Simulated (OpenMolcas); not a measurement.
**One shape, several levels: SiSbH5 (SbH2(SiH3))**

We compute a comparison of 6 runs (B98/LANL2DZ, B3LYP/STO-3G, PBE0/def2-SVP, MP2/def2-SVPD, CPF/ANO-R0, CCSD(T)/3-21G) of SiSbH5 (SbH2(SiH3)). 

The results are computed with OpenMolcas 26.06.

5 further runs of the same task are left out: 5 set aside as unsound or not needed.

### Step 1. The molecule

The species is SiSbH5 (7 atoms), meant as a singlet with charge 0. SMILES: `[H][Sb]([H])[SiH3]`. Geometry: a GFN2-xTB relaxation, a rough one for these elements and not checked as a minimum.

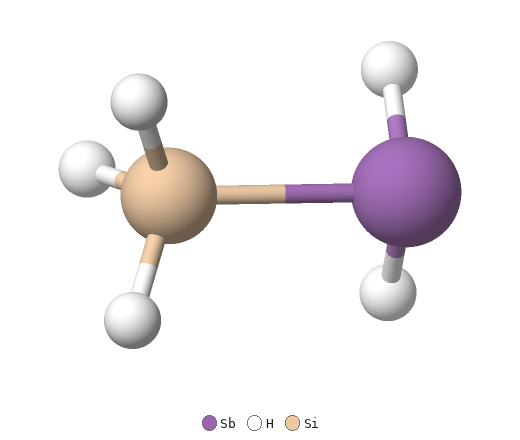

The structure, seen from a chosen angle (antimony purple, hydrogen white, silicon light orange).

### Step 2. Energy and one-electron properties at B98/LANL2DZ (Cholesky decomposition, core potential, C-PCM methanol) (run 1)

Input file calc.inp:

```
&GATEWAY
Coord
7
angstrom
Sb       0.597850       1.098380       1.155690
H        1.971330       1.047760       0.168440
H       -0.060380       2.246590       0.101670
Si      -0.451710      -0.784440      -0.176280
H       -0.495060      -0.611890      -1.626310
H       -1.828920      -0.967870       0.281020
H        0.266890      -2.028520       0.095770
Basis=LANL2DZ
Group=NoSym
RF-Input
PCM-Model
Solvent=methanol
Conductor
End of RF-Input
&SEWARD
Medium
&SCF
KSDFT=HYB_GGA_XC_SB98_2C
PrOrbitals=1 1
&LOCALISATION
Cholesky
```

Started as:

```
$ export MOLCAS_MEM=1860
$ pymolcas calc.inp > calc.log
```

Log:

```text
--- Start Module: gateway ---
[...]
--- Stop Module: gateway /rc=_RC_ALL_IS_WELL_ ---
[...]
      Basis functions           26
[...]
--- Start Module: scf ---
[...]
       Convergence after   9 Iterations
[...]
::    Total KS-DFT energy                             -12.3075952652
[...]
      Total spin, S                                     0.0000000000
[...]
      Total electronic charge=   14.000000
      Total            charge=   -0.000000
[...]
      Dipole Moment (debye):
      Origin of the operator (angstrom)=    0.3865    0.7181    0.8693
                   X= -6.5880E-01               Y= -1.5738E+00               Z= -7.3739E-01           Total=  1.8587E+00
      Quadrupole Moment (debye*angstrom):
[...]
--- Stop Module: scf /rc=_RC_ALL_IS_WELL_ ---
[...]
--- Start Module: localisation ---
[...]
--- Stop Module: localisation /rc=_RC_ALL_IS_WELL_ ---
[...]
```

It took 2.9 s on 1 thread of Arm Neoverse V2, shared host.

Atomic charges (e):

```
atom  Mulliken
 Sb1    +0.155
  H2    -0.117
  H3    -0.116
 Si4    -0.204
  H5    +0.080
  H6    +0.071
  H7    +0.130
```

### Step 3. Energy and forces at B3LYP/STO-3G (run 2)

Input file mol.xyz:

```xyz
7

Sb     0.597850     1.098380     1.155690
H      1.971330     1.047760     0.168440
H     -0.060380     2.246590     0.101670
Si    -0.451710    -0.784440    -0.176280
H     -0.495060    -0.611890    -1.626310
H     -1.828920    -0.967870     0.281020
H      0.266890    -2.028520     0.095770
```

Input file run.inp:

```
* H5SbSi Kohn-Sham DFT

&GATEWAY
 BasLib=$CurrDir
 Coord=mol.xyz
 Basis=STO-3G
 Group=NoSym

&SEWARD
 GridInput
 Grid=UltraFine
 End of Grid

&SCF
 KSDFT=B3LYP
 Thresholds=1e-10 1e-07 1e-07 1e-05
 PrOrbitals=1 2

&ALASKA
```

The basis set STO-3G is read from a file made from the Basis Set Exchange's data (not shown).

Started as:

```
$ export MOLCAS_MEM=1860
$ pymolcas run.inp > run.log
```

Log:

```text
--- Start Module: gateway ---
[...]
--- Stop Module: gateway /rc=_RC_ALL_IS_WELL_ ---
[...]
      Basis functions           41
[...]
--- Start Module: scf ---
[...]
       Convergence after  10 Iterations
[...]
::    Total KS-DFT energy                           -6542.5823172206
[...]
      Total spin, S                                     0.0000000000
[...]
      Total electronic charge=   70.000000
      Total            charge=   -0.000000
[...]
      Dipole Moment (debye):
      Origin of the operator (angstrom)=    0.3865    0.7181    0.8693
                   X= -1.3486E-02               Y= -7.0221E-02               Z= -1.0150E+00           Total=  1.0175E+00
      Quadrupole Moment (debye*angstrom):
[...]
--- Stop Module: scf /rc=_RC_ALL_IS_WELL_ ---
[...]
--- Start Module: alaska ---
[...]
 *              Molecular gradients               *
 **************************************************
  Irreducible representation: a
 ------------------------------------------------------------------------------------------
                              X                       Y                       Z
 ------------------------------------------------------------------------------------------
  SB1              -6.01775882080879E-03   -7.97802499533162E-03    2.36569372912285E-02
  H2                6.21852926826527E-03   -1.46461636862992E-04   -9.60462048624766E-03
  H3               -2.33703175815947E-03    5.30619077307382E-03   -9.84504808827502E-03
  SI4               7.96073843094014E-03    1.26155722288637E-02   -2.75241326337294E-03
  H5               -2.20300736311996E-03   -2.63129520186850E-03   -7.26053413235661E-03
  H6               -7.70662989432669E-03   -2.86344583428022E-04    3.76235034294936E-03
  H7                4.08516013718518E-03   -6.87963658441326E-03    2.04332833589738E-03
 ------------------------------------------------------------------------------------------
--- Stop Module: alaska /rc=_RC_ALL_IS_WELL_ ---
[...]
```

Wall time 8.1 s (1 thread of Arm Neoverse V2, shared host); peak memory 0.37 GiB.

Run 3 isn't shown in full; the table further down has it.

### Step 4. A single-point energy at MP2/def2-SVPD (core potential) (run 4)

Input file calc.inp:

```
>>> EXPORT MOLCAS_PRINT=2
&GATEWAY
BASLIB = $CurrDir
COORD
7
bohr
Sb     1.12977276     2.07563738     2.18393758
H      3.72527380     1.97997944     0.31830547
H     -0.11410166     4.24543981     0.19212846
Si    -0.85360819    -1.48237676    -0.33312092
H     -0.93552782    -1.15630452    -3.07328049
H     -3.45615790    -1.82900922     0.53105084
H      0.50434901    -3.83334724     0.18097907
BASIS = def2-SVPD
GROUP = NoSym
&SEWARD
&SCF
THRESHOLDS = 1e-10 1e-07 1e-07 1e-05
PRORBITALS = 1 1
&MBPT2
FROZEN = 9
```

The basis set def2-SVPD is read from a file made from the Basis Set Exchange's data (not shown).

Started as:

```
$ export MOLCAS_MEM=1860
$ pymolcas calc.inp > calc.log
```

Log:

```text
--- Start Module: gateway ---
[...]
--- Stop Module: gateway /rc=_RC_ALL_IS_WELL_ ---
[...]
      Basis functions           96
[...]
--- Start Module: scf ---
[...]
       Convergence after  12 Iterations
[...]
::    Total SCF energy                               -530.9879845224
[...]
      Total spin, S                                     0.0000000000
[...]
      Total electronic charge=   42.000000
      Total            charge=   -0.000000
[...]
      Dipole Moment (debye):
      Origin of the operator (angstrom)=    0.3865    0.7181    0.8693
                   X= -3.7732E-02               Y= -3.9954E-02               Z=  6.6973E-02           Total=  8.6634E-02
      Quadrupole Moment (debye*angstrom):
[...]
--- Stop Module: scf /rc=_RC_ALL_IS_WELL_ ---
[...]
--- Start Module: mbpt2 ---
[...]
WARNING!
Default frozen orbitals as non valence orbitals is overwritten by user input.
Default values:   2
[...]
       Reference weight ( Cref**2 )         =        0.89413
::    Total MBPT2 energy                             -531.2328463992
[...]
      Total MBPT2 calculations                           0.31      0.35
--- Stop Module: mbpt2 /rc=_RC_ALL_IS_WELL_ ---
[...]
```

Run time: 7.8 s. Hardware: 1 thread of Arm Neoverse V2, shared host; peak memory 0.53 GiB.

Run 5 isn't shown in full; the table further down has it.

### Step 5. The energy at CCSD(T)/3-21G (run 6)

Input file calc.inp:

```
* H5SbSi CCSD(T)

&GATEWAY
 BasLib=$CurrDir
 Coord
 7
 angstrom
 Sb       0.597850       1.098380       1.155690
 H        1.971330       1.047760       0.168440
 H       -0.060380       2.246590       0.101670
 Si      -0.451710      -0.784440      -0.176280
 H       -0.495060      -0.611890      -1.626310
 H       -1.828920      -0.967870       0.281020
 H        0.266890      -2.028520       0.095770
 Basis=3-21G
 Group=NoSym

&SEWARD

&SCF
 Thresholds=1e-10 1e-07 1e-07 1e-05
 PrOrbitals=1 2

&RASSCF
 FileOrb=$Project.ScfOrb
 Spin=1
 Nactel=0 0 0
 Inactive=35
 Ras2=0
 OutOrbitals=Canonical
 OrbListing=NoCore

&MOTRA
 JobIph
 Frozen=23

&CCSDT
 CCT
 Triples=2
 Iterations=80
 Accuracy=1e-08
 Extrapolation=5 4
```

The basis set 3-21G is read from a file made from the Basis Set Exchange's data (not shown).

Started as:

```
$ export MOLCAS_MEM=1860
$ pymolcas calc.inp > calc.log
```

Log:

```text
--- Start Module: gateway ---
[...]
--- Stop Module: gateway /rc=_RC_ALL_IS_WELL_ ---
[...]
      Basis functions           54
[...]
       Convergence after  10 Iterations
[...]
::    Total SCF energy                              -6575.9194431487
[...]
      Total spin, S                                     0.0000000000
[...]
      Number of active orbitals                  0
[...]
      Spin quantum number                      0.0
[...]
      Active orbitals                            0
[...]
      Number of CSFs                             1
[...]
      Number of root(s) required                 1
[...]
      Convergence after  4 iterations
[...]
      Natural orbitals and occupation numbers for root  1
      ************************************************************************************************************************
      *                                                    Final results                                                     *
      ************************************************************************************************************************
[...]
::    RASSCF root number  1 Total energy:  -6575.91944315
[...]
      Total electronic charge=   70.000000
      Total            charge=   -0.000000
[...]
      Dipole Moment (debye):
      Origin of the operator (angstrom)=    0.3865    0.7181    0.8693
                   X=  1.0676E-01               Y=  2.0270E-01               Z= -6.7913E-02           Total=  2.3895E-01
      Quadrupole Moment (debye*angstrom):
[...]
--- Start Module: motra ---
[...]
      *** WARNING: Default frozen orbitals is overwritten by user input.
      *** Default values:  20
[...]
--- Stop Module: motra /rc=_RC_ALL_IS_WELL_ ---
--- Start Module: ccsdt ---
[...]
      Convergence after                    14  Iterations
      Total energy (diff) :   -6576.06629759      -0.00000000
[...]
 METHOD                       : CCSD+T(CCSD)+<T3(1)WT1> = CCSD(T)
[...]
       CCSD     =     -6576.0662975878395
[...]
--- Stop Module: ccsdt /rc=_RC_ALL_IS_WELL_ ---
[...]
```

It took 4.8 s on 1 thread of Arm Neoverse V2, shared host; peak memory 0.39 GiB.

### Step 6. Overview of the runs

```
run                                                                 level  integral approximation        task   energy (Eh)  dipole moment (D) of the reference  HOMO energy (eV)  LUMO energy (eV)  wall time
  1  B98/LANL2DZ (Cholesky decomposition, core potential, C-PCM methanol)               CD medium  properties    -12.307595                                1.86             -6.56              0.34      2.9 s
  2                                                          B3LYP/STO-3G                    none    gradient  -6542.582317                                1.02             -4.25              3.83      8.1 s
  3                                        PBE0/def2-SVP (core potential)                    none    gradient   -532.509462                                0.19             -7.33             -0.17       16 s
  4                                        MP2/def2-SVPD (core potential)                    none      energy   -531.232846                                0.09             -9.43              1.97      7.8 s
  5                                                    CPF/ANO-R0 (sfX2C)                    none      energy  -6770.026958                                1.56            -11.15              1.39      3.9 s
  6                                                         CCSD(T)/3-21G                    none      energy  -6576.068456                                0.24             -9.33              2.61      4.8 s
```

### Step 7. Summary of results

| quantity | value |
| --- | --- |
| run 6: total energy | -6576.06846 Eh |
| run 6: dipole moment (mean-field density) | 0.24 D |
| run 6: HOMO energy (Hartree–Fock orbitals) | -9.33 eV |
| run 6: LUMO energy (Hartree–Fock orbitals) | 2.61 eV |
| run 6: HOMO–LUMO gap (Hartree–Fock orbitals) | 11.95 eV |
| run 6: correlation energy (23 core orbitals frozen) | -149.0 mEh |
| run 6: (T) correction | -2.16 mEh |

**Reading.** Over runs 1, 2, 3 the dipole moment (its size) runs from 0.19 D (PBE0/def2-SVP) to 1.86 D (B98/LANL2DZ). The two ends differ in method and basis and solvent. The two dipoles point in opposite directions. Over runs 1, 2, 3 the HOMO–LUMO gap runs from 6.90 eV (B98/LANL2DZ) to 8.08 eV (B3LYP/STO-3G). The two ends differ in method and basis and solvent and core potential. Totals of different functionals can't be ranked against each other. Some runs of one species differ in core potentials or relativity; totals across that change don't compare. In runs 2, 5 the basis is minimal, so the values are rough. In runs 2, 6 relativity is left out where basis or elements ask for it. All runs together took 44 s, the longest 16 s.
